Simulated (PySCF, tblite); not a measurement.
# C₈H₁₈O: changes of charge, electronic excitations, part 3 of 4

tblite 0.8.0 and PySCF 2.14.0. Atoms count from 0.

### Step 14. Changes of charge: wB97X-D3(BJ)/ma-def2-SVP

This step combines the energies above: geometries from PBE0-D3(BJ)/def2-SVP, zero-point and thermal terms from GFN2-xTB.

What the job is given:

```
{"job": {"kind": "rx", "dirs": [1], "geom": {"xc": "PBE0", "basis": "def2-SVP", "d3": "d3bj", "grid": 1}, "level": {"xc": "wB97X", "basis": "ma-def2-SVP", "d3": "d3bj", "solvents": ["N,N-dimethylformamide"]}}, "charge": 0, "multiplicity": 1}
C      1.285071     0.843008    -1.291938
C      1.283721    -0.025769    -0.034548
C      1.664981     0.808778     1.192987
C      2.305078    -1.149867    -0.203829
O      0.072517    -0.741239     0.181695
C     -1.259206    -0.244165     0.102902
C     -1.478288     1.091609     0.812488
C     -1.736031    -0.160024    -1.350964
C     -2.059552    -1.328145     0.823645
H      0.583168     1.685485    -1.218050
H      1.028407     0.248520    -2.180296
H      2.289490     1.265978    -1.443923
H      1.557233     0.199128     2.102018
H      2.712862     1.137201     1.119350
H      1.043800     1.706975     1.302187
H      3.318518    -0.750297    -0.355723
H      2.033317    -1.774340    -1.067026
H      2.305389    -1.789469     0.690521
H     -2.549838     1.341644     0.797200
H     -1.157145     1.037024     1.862407
H     -0.943045     1.917736     0.323819
H     -1.283711     0.679784    -1.893822
H     -2.828232    -0.028846    -1.386749
H     -1.482415    -1.091409    -1.878030
H     -3.135382    -1.099114     0.821267
H     -1.715138    -1.418093     1.863926
H     -1.901478    -2.297275     0.328963
```

Output (the driver's rows laid out field by field):

```text
ionisation and electron attachment, wB97X-D3(BJ)/ma-def2-SVP // PBE0-D3(BJ)/def2-SVP

row 1
  change                  oxidation
  charge                  1
  multiplicity            2
  vertical_ev             9.2274
  vertical_s2             0.755
  formula                 C8H18O
  smiles                  CC(C)(C)[O+]C(C)(C)C
  kept                    yes
  pieces                  1
  point_group             C1
  adiabatic_electronic_ev 8.9571
  adiabatic_ev            8.853
  free_energy_ev          8.801
  s2                      0.754
  bonds_moved             5 6 1.528 1.559; 1 3 1.528 1.559; 5 7 1.532 1.516; 0 1 1.528 1.515
  spin_on                 4 O 0.696; 6 C 0.098; 3 C 0.096
  charge_moved            4 O 0.394
  vertical_back_ev        8.5273
  relaxation_parent_ev    0.4298
  relaxation_ion_ev       0.2703
  reorganisation_ev       0.7001
  solution                solvent N,N-dimethylformamide, absolute_potential_v 6.8192, solvation_parent_kj -13.23, solvation_ion_kj -204.44
```

It took 9.9 min on 1 thread of Arm Neoverse V1, shared host; peak memory 1.6 GiB.

Energy taken up on oxidation, or given off on reduction (eV; adiabatic with zero-point energy):

```tsv
change	product	vertical	adiabatic	free energy	reorganisation	⟨S²⟩
oxidation (multiplicity 2)	CC(C)(C)[O+]C(C)(C)C	9.23	8.85	8.80	0.70	0.75
```

On oxidation to multiplicity 2 charge changes most on O4 (+0.39 e); the spin sits on O4 (0.70), C6 (0.10), C3 (0.10); the bond C5–C6 goes from 1.528 to 1.559 Å; the absolute potential is 6.82 V in N,N-dimethylformamide.

### Step 15. Electronic excitations: TDDFT B3LYP/def2-SVPD

Settings changed since step 14:

```diff
@@ -1,2 +1,2 @@
-{"job": {"kind": "rx", "dirs": [1], "geom": {"xc": "PBE0", "basis": "def2-SVP", "d3": "d3bj", "grid": 1}, "level": {"xc": "wB97X", "basis": "ma-def2-SVP", "d3": "d3bj", "solvents": ["N,N-dimethylformamide"]}}, "charge": 0, "multiplicity": 1}
+{"job": {"kind": "uv", "xc": "B3LYP", "basis": "def2-SVPD", "nstates": 6, "ntriplets": 0}, "charge": 0, "multiplicity": 1}
 C      1.285071     0.843008    -1.291938
```

With the program's defaults for keys left out, this is: TDDFT B3LYP/def2-SVPD, vertical, gas phase, core orbitals frozen in the response.

Log:

```text
coarse grid: 20936 points
cycle   1  E = -390.4262954035  dE =  5.550e-01  |g| = 7.956e-01  |ddm| = 2.690e+01
cycle   2  E = -390.2774420762  dE =  1.489e-01  |g| = 1.165e+00  |ddm| = 8.794e+00
cycle   3  E = -390.5662216825  dE = -2.888e-01  |g| = 1.847e-01  |ddm| = 4.136e+00
cycle   4  E = -390.5729580732  dE = -6.736e-03  |g| = 3.575e-02  |ddm| = 5.260e-01
cycle   5  E = -390.5732367823  dE = -2.787e-04  |g| = 7.372e-03  |ddm| = 1.995e-01
cycle   6  E = -390.5732476445  dE = -1.086e-05  |g| = 2.907e-03  |ddm| = 4.780e-02
cycle   7  E = -390.5732496896  dE = -2.045e-06  |g| = 2.777e-04  |ddm| = 1.167e-02
final grid: 197568 points
cycle   8  E = -390.6600751381  dE = -1.385e-04  |g| = 8.418e-03  |ddm| = 1.302e+00
cycle   9  E = -390.6600640689  dE =  1.107e-05  |g| = 1.100e-02  |ddm| = 1.500e-01
cycle  10  E = -390.6600928111  dE = -2.874e-05  |g| = 1.334e-03  |ddm| = 4.422e-02
cycle  11  E = -390.6600931130  dE = -3.019e-07  |g| = 4.284e-04  |ddm| = 3.325e-03
cycle  12  E = -390.6600931489  dE = -3.596e-08  |g| = 9.503e-05  |ddm| = 2.483e-03
cycle  13  E = -390.6600931509  dE = -1.932e-09  |g| = 3.601e-05  |ddm| = 5.248e-04
cycle  14  E = -390.6600931512  dE = -3.055e-10  |g| = 4.222e-06  |ddm| = 1.686e-04
converged SCF energy = -390.6600931512

Static polarisability (au): isotropic 104.552, principal 98.801 100.567 114.289

Singlet excitations
state   eV       nm        f      main configurations
  1   6.4197    193.1   0.03019   H->L 0.99
  2   7.1347    173.8   0.00001   H->L+1 0.99
  3   7.3388    168.9   0.00045   H->L+2 0.96
  4   7.3807    168.0   0.04722   H-1->L 0.86, H->L+3 0.13
  5   7.4426    166.6   0.00056   H->L+3 0.86, H-1->L 0.13
  6   7.5863    163.4   0.00502   H->L+4 0.96
```

It took 96 s on 1 thread of Arm Neoverse V1, shared host; peak memory 1.6 GiB.

Frontier orbitals and where they lie:

```tsv
orbital	eV	atoms
HOMO−3	-9.07	C7 12 %, C2 12 %, C1 10 %
HOMO−2	-8.76	C8 12 %, C3 12 %, C5 11 %
HOMO−1	-7.88	O4 45 %, C1 9 %, C5 9 %
HOMO	-6.93	O4 57 %, C7 7 %, C2 7 %
LUMO	0.29	C6 8 %, C0 8 %, C2 7 %
LUMO+1	0.95	C3 8 %, C8 8 %, H24 7 %
LUMO+2	1.24	H20 10 %, H9 10 %, C3 7 %
```

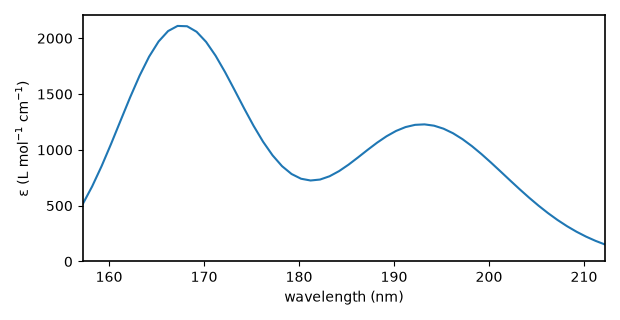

Absorption spectrum: each of the 6 states is a Gaussian band of 0.4 eV half-width at 1/e. Beyond the last state computed it falls off for lack of states.

Further results of this job:

```tsv
property	computed
dipole moment (D)	1.09
polarisability (Å³)	15.49
HOMO–LUMO gap (eV)	7.22
−ε(HOMO) (eV)	6.93
```

### Step 16. Spectra of the species

Settings changed since step 15:

```diff
@@ -1,2 +1,2 @@
-{"job": {"kind": "uv", "xc": "B3LYP", "basis": "def2-SVPD", "nstates": 6, "ntriplets": 0}, "charge": 0, "multiplicity": 1}
+{"job": {"kind": "rx", "dirs": [1], "geom": {"xc": "PBE0", "basis": "def2-SVP", "d3": "d3bj", "grid": 1}, "level": {"xc": "wB97X", "basis": "ma-def2-SVP", "d3": "d3bj", "solvents": ["N,N-dimethylformamide"]}, "spectra": true}, "charge": 0, "multiplicity": 1}
 C      1.285071     0.843008    -1.291938
```

Log:

```text
uv CC(C)(C)OC(C)(C)C +0: TDDFT B3LYP/def2-SVPD, vertical, gas phase, core orbitals frozen in the response
```

Run time: 96 s. Hardware: 1 thread of Arm Neoverse V1, shared host; peak memory 1.6 GiB.

This step only lists the spectra that were run on the species above.

### Step 17. Single point (C8H18O): HSE06/6-31G*

Geometry: PBE0-D3(BJ)/def2-SVP.

Settings changed since step 16:

```diff
@@ -1,2 +1,2 @@
-{"job": {"kind": "rx", "dirs": [1], "geom": {"xc": "PBE0", "basis": "def2-SVP", "d3": "d3bj", "grid": 1}, "level": {"xc": "wB97X", "basis": "ma-def2-SVP", "d3": "d3bj", "solvents": ["N,N-dimethylformamide"]}, "spectra": true}, "charge": 0, "multiplicity": 1}
+{"job": {"kind": "sp", "xc": "HSE06", "basis": "6-31G*", "grid": 1}, "charge": 0, "multiplicity": 1}
 C      1.285071     0.843008    -1.291938
```

Log:

```text
final grid: 91120 points
cycle   1  E = -390.3273499399  dE =  6.329e-01  |g| = 7.648e-01  |ddm| = 4.293e+00
cycle   2  E = -390.2282891535  dE =  9.906e-02  |g| = 1.032e+00  |ddm| = 2.112e+00
cycle   3  E = -390.4616591234  dE = -2.334e-01  |g| = 1.530e-01  |ddm| = 1.483e+00
cycle   4  E = -390.4663081753  dE = -4.649e-03  |g| = 2.927e-02  |ddm| = 1.673e-01
cycle   5  E = -390.4665013702  dE = -1.932e-04  |g| = 4.996e-03  |ddm| = 3.062e-02
cycle   6  E = -390.4665061659  dE = -4.796e-06  |g| = 1.961e-03  |ddm| = 7.869e-03
cycle   7  E = -390.4665071160  dE = -9.501e-07  |g| = 1.739e-04  |ddm| = 2.282e-03
cycle   8  E = -390.4665070884  dE =  2.766e-08  |g| = 6.060e-05  |ddm| = 2.862e-04
cycle   9  E = -390.4665070892  dE = -8.459e-10  |g| = 1.929e-05  |ddm| = 6.586e-05
converged SCF energy = -390.4665070892
```

Run time: 24 s. Hardware: 1 thread of Arm Neoverse V1, shared host; peak memory 0.84 GiB.

### Step 18. Single point (C₈H₁₈O+ (doublet)): HSE06/6-31G*

Geometry: PBE0-D3(BJ)/def2-SVP, that of another charge or spin state.

Settings changed since step 17:

```diff
@@ -1,2 +1,2 @@
-{"job": {"kind": "sp", "xc": "HSE06", "basis": "6-31G*", "grid": 1}, "charge": 0, "multiplicity": 1}
+{"job": {"kind": "sp", "xc": "HSE06", "basis": "6-31G*", "grid": 1}, "charge": 1, "multiplicity": 2}
 C      1.285071     0.843008    -1.291938
```

Log:

```text
final grid: 91120 points
cycle   1  E = -389.7829824851  dE =  2.770e-01  |g| = 8.997e-01  |ddm| = 1.313e+00
cycle   2  E = -388.5448644058  dE =  1.238e+00  |g| = 1.841e+00  |ddm| = 3.595e+00
cycle   3  E = -390.1363157264  dE = -1.591e+00  |g| = 1.295e-01  |ddm| = 3.119e+00
cycle   4  E = -390.1367676631  dE = -4.519e-04  |g| = 1.468e-01  |ddm| = 2.493e-01
cycle   5  E = -390.1454662215  dE = -8.699e-03  |g| = 4.055e-02  |ddm| = 1.075e-01
cycle   6  E = -390.1461423696  dE = -6.761e-04  |g| = 1.697e-02  |ddm| = 4.093e-02
cycle   7  E = -390.1462710444  dE = -1.287e-04  |g| = 2.660e-03  |ddm| = 2.026e-02
cycle   8  E = -390.1462758877  dE = -4.843e-06  |g| = 9.178e-04  |ddm| = 3.747e-03
cycle   9  E = -390.1462762335  dE = -3.457e-07  |g| = 2.271e-04  |ddm| = 1.137e-03
cycle  10  E = -390.1462762751  dE = -4.168e-08  |g| = 2.426e-04  |ddm| = 5.595e-04
cycle  11  E = -390.1462763086  dE = -3.349e-08  |g| = 4.795e-05  |ddm| = 3.273e-04
cycle  12  E = -390.1462763102  dE = -1.525e-09  |g| = 2.674e-05  |ddm| = 9.647e-05
converged SCF energy = -390.1462763102
```

It took 39 s on 1 thread of Arm Neoverse V1, shared host; peak memory 0.84 GiB.

### Step 19. Single point (C8H18O): HSE06/6-31G*

Geometry: PBE0-D3(BJ)/def2-SVP, that of another charge or spin state.

What the job is given:

```
{"job": {"kind": "sp", "xc": "HSE06", "basis": "6-31G*", "grid": 1}, "charge": 0, "multiplicity": 1}
C      1.310969     1.021976    -1.166556
C      1.306261     0.138107     0.064127
C      2.052422     0.770742     1.240270
C      1.899547    -1.271867    -0.234314
O      0.031222    -0.199224     0.609549
C     -1.305665    -0.190742     0.109920
C     -1.850330     1.146399     0.698372
C     -1.466543    -0.248507    -1.396563
C     -1.969956    -1.373292     0.813979
H      0.730936     1.941418    -1.005809
H      0.958794     0.515349    -2.071652
H      2.353313     1.321931    -1.344052
H      1.988222     0.140157     2.136657
H      3.109399     0.890264     0.966081
H      1.634079     1.761688     1.466656
H      2.931574    -1.093862    -0.573057
H      1.339681    -1.775437    -1.032788
H      1.916756    -1.896107     0.667674
H     -2.918680     1.171902     0.434434
H     -1.746588     1.171597     1.790300
H     -1.347266     2.012268     0.249534
H     -1.188086     0.680708    -1.905059
H     -2.531948    -0.426358    -1.599705
H     -0.907742    -1.090762    -1.828065
H     -3.053687    -1.329760     0.640416
H     -1.783682    -1.345530     1.895660
H     -1.587718    -2.320763     0.408375
```

Log:

```text
final grid: 91120 points
cycle   1  E = -390.3019032584  dE =  6.204e-01  |g| = 7.955e-01  |ddm| = 4.289e+00
cycle   2  E = -390.1683613823  dE =  1.335e-01  |g| = 1.131e+00  |ddm| = 2.420e+00
cycle   3  E = -390.4446305509  dE = -2.763e-01  |g| = 1.719e-01  |ddm| = 1.780e+00
cycle   4  E = -390.4506582929  dE = -6.028e-03  |g| = 3.001e-02  |ddm| = 1.860e-01
cycle   5  E = -390.4508652924  dE = -2.070e-04  |g| = 5.331e-03  |ddm| = 3.135e-02
cycle   6  E = -390.4508712074  dE = -5.915e-06  |g| = 1.755e-03  |ddm| = 8.394e-03
cycle   7  E = -390.4508719934  dE = -7.860e-07  |g| = 2.490e-04  |ddm| = 2.055e-03
cycle   8  E = -390.4508720083  dE = -1.491e-08  |g| = 6.455e-05  |ddm| = 3.915e-04
cycle   9  E = -390.4508719805  dE =  2.784e-08  |g| = 2.353e-05  |ddm| = 8.438e-05
cycle  10  E = -390.4508719806  dE = -1.321e-10  |g| = 3.593e-06  |ddm| = 2.534e-05
converged SCF energy = -390.4508719806
```

Wall time 27 s (1 thread of Arm Neoverse V1, shared host); peak memory 0.83 GiB.

### Step 20. Single point (C8H18O+ (doublet), CC(C)(C)[O+]C(C)(C)C): HSE06/6-31G*

Geometry: PBE0-D3(BJ)/def2-SVP.

Settings changed since step 19:

```diff
@@ -1,2 +1,2 @@
-{"job": {"kind": "sp", "xc": "HSE06", "basis": "6-31G*", "grid": 1}, "charge": 0, "multiplicity": 1}
+{"job": {"kind": "sp", "xc": "HSE06", "basis": "6-31G*", "grid": 1}, "charge": 1, "multiplicity": 2}
 C      1.310969     1.021976    -1.166556
```

Log:

```text
final grid: 91120 points
cycle   1  E = -389.8341806873  dE =  2.373e-01  |g| = 8.522e-01  |ddm| = 1.281e+00
cycle   2  E = -388.8062208028  dE =  1.028e+00  |g| = 1.707e+00  |ddm| = 3.241e+00
cycle   3  E = -390.1498232700  dE = -1.344e+00  |g| = 1.047e-01  |ddm| = 2.748e+00
cycle   4  E = -390.1503381664  dE = -5.149e-04  |g| = 1.178e-01  |ddm| = 2.100e-01
cycle   5  E = -390.1561718411  dE = -5.834e-03  |g| = 2.732e-02  |ddm| = 9.146e-02
cycle   6  E = -390.1564876630  dE = -3.158e-04  |g| = 1.054e-02  |ddm| = 2.907e-02
cycle   7  E = -390.1565376372  dE = -4.997e-05  |g| = 2.111e-03  |ddm| = 1.201e-02
cycle   8  E = -390.1565404006  dE = -2.763e-06  |g| = 6.555e-04  |ddm| = 2.643e-03
cycle   9  E = -390.1565405916  dE = -1.910e-07  |g| = 1.789e-04  |ddm| = 7.392e-04
cycle  10  E = -390.1565406033  dE = -1.179e-08  |g| = 1.480e-04  |ddm| = 3.075e-04
cycle  11  E = -390.1565406184  dE = -1.505e-08  |g| = 4.003e-05  |ddm| = 1.839e-04
cycle  12  E = -390.1565406192  dE = -7.624e-10  |g| = 1.985e-05  |ddm| = 6.010e-05
converged SCF energy = -390.1565406192
```

Wall time 39 s (1 thread of Arm Neoverse V1, shared host); peak memory 0.83 GiB.

### Step 21. Changes of charge: HSE06/6-31G*

This step combines the energies above: geometries from PBE0-D3(BJ)/def2-SVP, zero-point and thermal terms from GFN2-xTB.

What the job is given:

```
{"job": {"kind": "rx", "dirs": [1], "geom": {"xc": "PBE0", "basis": "def2-SVP", "d3": "d3bj", "grid": 1}, "level": {"xc": "HSE06", "basis": "6-31G*", "grid": 1}}, "charge": 0, "multiplicity": 1}
C      1.285071     0.843008    -1.291938
C      1.283721    -0.025769    -0.034548
C      1.664981     0.808778     1.192987
C      2.305078    -1.149867    -0.203829
O      0.072517    -0.741239     0.181695
C     -1.259206    -0.244165     0.102902
C     -1.478288     1.091609     0.812488
C     -1.736031    -0.160024    -1.350964
C     -2.059552    -1.328145     0.823645
H      0.583168     1.685485    -1.218050
H      1.028407     0.248520    -2.180296
H      2.289490     1.265978    -1.443923
H      1.557233     0.199128     2.102018
H      2.712862     1.137201     1.119350
H      1.043800     1.706975     1.302187
H      3.318518    -0.750297    -0.355723
H      2.033317    -1.774340    -1.067026
H      2.305389    -1.789469     0.690521
H     -2.549838     1.341644     0.797200
H     -1.157145     1.037024     1.862407
H     -0.943045     1.917736     0.323819
H     -1.283711     0.679784    -1.893822
H     -2.828232    -0.028846    -1.386749
H     -1.482415    -1.091409    -1.878030
H     -3.135382    -1.099114     0.821267
H     -1.715138    -1.418093     1.863926
H     -1.901478    -2.297275     0.328963
```

Output (the driver's rows laid out field by field):

```text
ionisation and electron attachment, HSE06/6-31G* // PBE0-D3(BJ)/def2-SVP

row 1
  change                  oxidation
  charge                  1
  multiplicity            2
  vertical_ev             8.7139
  vertical_s2             0.754
  formula                 C8H18O
  smiles                  CC(C)(C)[O+]C(C)(C)C
  kept                    yes
  pieces                  1
  point_group             C1
  adiabatic_electronic_ev 8.4346
  adiabatic_ev            8.3305
  free_energy_ev          8.2785
  s2                      0.754
  bonds_moved             5 6 1.528 1.559; 1 3 1.528 1.559; 5 7 1.532 1.516; 0 1 1.528 1.515
  spin_on                 4 O 0.653; 6 C 0.105; 3 C 0.103
  charge_moved            4 O 0.354
  vertical_back_ev        8.0092
  relaxation_parent_ev    0.4255
  relaxation_ion_ev       0.2793
  reorganisation_ev       0.7048
```

Wall time 2.2 min (1 thread of Arm Neoverse V1, shared host); peak memory 0.83 GiB.

Energy taken up on oxidation, or given off on reduction (eV; adiabatic with zero-point energy):

```tsv
change	product	vertical	adiabatic	free energy	reorganisation	⟨S²⟩
oxidation (multiplicity 2)	CC(C)(C)[O+]C(C)(C)C	8.71	8.33	8.28	0.70	0.75
```

On oxidation to multiplicity 2 charge changes most on O4 (+0.35 e); the spin sits on O4 (0.65), C6 (0.10), C3 (0.10); the bond C5–C6 goes from 1.528 to 1.559 Å.

### Step 22. Single point (C₈H₁₈O): HF/6-31+G*

Geometry: PBE0-D3(BJ)/def2-SVP.

Settings changed since step 21:

```diff
@@ -1,2 +1,2 @@
-{"job": {"kind": "rx", "dirs": [1], "geom": {"xc": "PBE0", "basis": "def2-SVP", "d3": "d3bj", "grid": 1}, "level": {"xc": "HSE06", "basis": "6-31G*", "grid": 1}}, "charge": 0, "multiplicity": 1}
+{"job": {"kind": "sp", "xc": "HF", "basis": "6-31+G*", "grid": 2}, "charge": 0, "multiplicity": 1}
 C      1.285071     0.843008    -1.291938
```

Log:

```text
final grid: 197568 points
cycle   1  E = -388.1469637327  dE =  1.647e+00  |g| = 6.541e-01  |ddm| = 5.476e+00
cycle   2  E = -388.2548962893  dE = -1.079e-01  |g| = 3.221e-01  |ddm| = 2.627e+00
cycle   3  E = -388.2754044531  dE = -2.051e-02  |g| = 9.645e-02  |ddm| = 8.652e-01
cycle   4  E = -388.2778945049  dE = -2.490e-03  |g| = 1.340e-02  |ddm| = 5.997e-01
cycle   5  E = -388.2779510190  dE = -5.651e-05  |g| = 4.182e-03  |ddm| = 8.990e-02
cycle   6  E = -388.2779563577  dE = -5.339e-06  |g| = 7.191e-04  |ddm| = 2.425e-02
cycle   7  E = -388.2779566557  dE = -2.980e-07  |g| = 2.071e-04  |ddm| = 5.944e-03
cycle   8  E = -388.2779566791  dE = -2.341e-08  |g| = 7.490e-05  |ddm| = 1.008e-03
cycle   9  E = -388.2779566823  dE = -3.157e-09  |g| = 1.590e-05  |ddm| = 4.333e-04
converged SCF energy = -388.2779566823
```

Run time: 5.7 s. Hardware: 1 thread of Arm Neoverse V1, shared host; peak memory 0.63 GiB.

### Step 23. Single point (C8H18O+ (doublet)): HF/6-31+G*

Geometry: PBE0-D3(BJ)/def2-SVP, that of another charge or spin state.

Settings changed since step 22:

```diff
@@ -1,2 +1,2 @@
-{"job": {"kind": "sp", "xc": "HF", "basis": "6-31+G*", "grid": 2}, "charge": 0, "multiplicity": 1}
+{"job": {"kind": "sp", "xc": "HF", "basis": "6-31+G*", "grid": 2}, "charge": 1, "multiplicity": 2}
 C      1.285071     0.843008    -1.291938
```

Log:

```text
final grid: 197568 points
cycle   1  E = -387.9301091532  dE = -5.394e-02  |g| = 2.128e-01  |ddm| = 1.773e+00
cycle   2  E = -387.9531978193  dE = -2.309e-02  |g| = 1.798e-01  |ddm| = 8.473e-01
cycle   3  E = -387.9680131920  dE = -1.482e-02  |g| = 5.578e-02  |ddm| = 3.112e-01
cycle   4  E = -387.9769078309  dE = -8.895e-03  |g| = 3.763e-02  |ddm| = 2.172e-01
cycle   5  E = -387.9809738964  dE = -4.066e-03  |g| = 1.633e-02  |ddm| = 2.113e-01
cycle   6  E = -387.9811389826  dE = -1.651e-04  |g| = 1.214e-02  |ddm| = 6.223e-02
cycle   7  E = -387.9813133443  dE = -1.744e-04  |g| = 1.857e-03  |ddm| = 5.066e-02
cycle   8  E = -387.9813182597  dE = -4.915e-06  |g| = 1.159e-03  |ddm| = 9.602e-03
cycle   9  E = -387.9813195462  dE = -1.286e-06  |g| = 7.661e-04  |ddm| = 6.089e-03
cycle  10  E = -387.9813202002  dE = -6.540e-07  |g| = 3.465e-04  |ddm| = 4.317e-03
cycle  11  E = -387.9813203327  dE = -1.325e-07  |g| = 9.743e-05  |ddm| = 1.678e-03
cycle  12  E = -387.9813203478  dE = -1.513e-08  |g| = 3.399e-05  |ddm| = 3.942e-04
cycle  13  E = -387.9813203509  dE = -3.105e-09  |g| = 1.704e-05  |ddm| = 1.721e-04
converged SCF energy = -387.9813203509
```

Run time: 10 s. Hardware: 1 thread of Arm Neoverse V1, shared host; peak memory 0.65 GiB.

### Step 24. Single point (C8H18O): HF/6-31+G*

Geometry: PBE0-D3(BJ)/def2-SVP, that of another charge or spin state.

What the job is given:

```
{"job": {"kind": "sp", "xc": "HF", "basis": "6-31+G*", "grid": 2}, "charge": 0, "multiplicity": 1}
C      1.310969     1.021976    -1.166556
C      1.306261     0.138107     0.064127
C      2.052422     0.770742     1.240270
C      1.899547    -1.271867    -0.234314
O      0.031222    -0.199224     0.609549
C     -1.305665    -0.190742     0.109920
C     -1.850330     1.146399     0.698372
C     -1.466543    -0.248507    -1.396563
C     -1.969956    -1.373292     0.813979
H      0.730936     1.941418    -1.005809
H      0.958794     0.515349    -2.071652
H      2.353313     1.321931    -1.344052
H      1.988222     0.140157     2.136657
H      3.109399     0.890264     0.966081
H      1.634079     1.761688     1.466656
H      2.931574    -1.093862    -0.573057
H      1.339681    -1.775437    -1.032788
H      1.916756    -1.896107     0.667674
H     -2.918680     1.171902     0.434434
H     -1.746588     1.171597     1.790300
H     -1.347266     2.012268     0.249534
H     -1.188086     0.680708    -1.905059
H     -2.531948    -0.426358    -1.599705
H     -0.907742    -1.090762    -1.828065
H     -3.053687    -1.329760     0.640416
H     -1.783682    -1.345530     1.895660
H     -1.587718    -2.320763     0.408375
```

Log:

```text
final grid: 197568 points
cycle   1  E = -388.1268763506  dE =  1.605e+00  |g| = 6.747e-01  |ddm| = 5.322e+00
cycle   2  E = -388.2369613559  dE = -1.101e-01  |g| = 3.481e-01  |ddm| = 2.586e+00
cycle   3  E = -388.2606240030  dE = -2.366e-02  |g| = 9.608e-02  |ddm| = 8.457e-01
cycle   4  E = -388.2631717370  dE = -2.548e-03  |g| = 1.392e-02  |ddm| = 5.614e-01
cycle   5  E = -388.2632343369  dE = -6.260e-05  |g| = 4.225e-03  |ddm| = 9.150e-02
cycle   6  E = -388.2632400766  dE = -5.740e-06  |g| = 7.295e-04  |ddm| = 2.416e-02
cycle   7  E = -388.2632403993  dE = -3.228e-07  |g| = 2.117e-04  |ddm| = 5.589e-03
cycle   8  E = -388.2632404258  dE = -2.650e-08  |g| = 7.767e-05  |ddm| = 1.154e-03
cycle   9  E = -388.2632404294  dE = -3.530e-09  |g| = 1.748e-05  |ddm| = 4.470e-04
converged SCF energy = -388.2632404294
```

It took 5.7 s on 1 thread of Arm Neoverse V1, shared host; peak memory 0.65 GiB.

(Continued in part 4 of 4.)
